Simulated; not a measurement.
# The network of 56MgO–44SiO₂ (mol %) glass

A 56MgO–44SiO₂ (mol %) glass at 2.76 g/cm³. 83 atoms were held at 4000 K as a melt, then quenched to 300 K at 30 K/ps, with the pair potential of Pedone and co-workers (2006). After that the atoms were relaxed with PBEsol in the fixed cell. At this density PBEsol finds a pressure of −2.1 GPa: the cell would rather shrink.

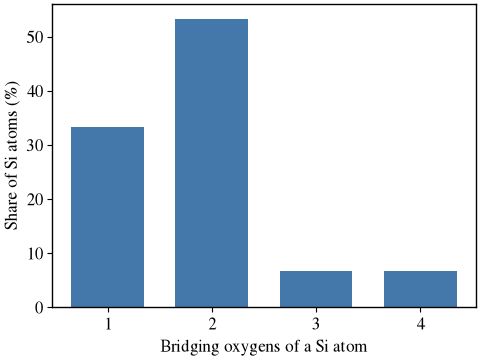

All 15 Si atoms have four oxygen neighbours. Bonds to Mg aren't counted here. An oxygen bridges where it is bound to two or more Si atoms: 14 of the 49 oxygens do, 32 hang on one such atom and 3 on none. On average a Si atom has 1.87 bridging oxygens. Neighbouring units (each a Si atom with its oxygens) share one corner each, never an edge.

Unless a measurement is named, the values are calculated.

Cost of the run (relaxation of atoms, PBEsol, Mg19Si15O49, 83 atoms, k-mesh 1×1×1, cutoff 420 eV): 40 s of wall time on 4 threads of Arm Neoverse V2, shared host.
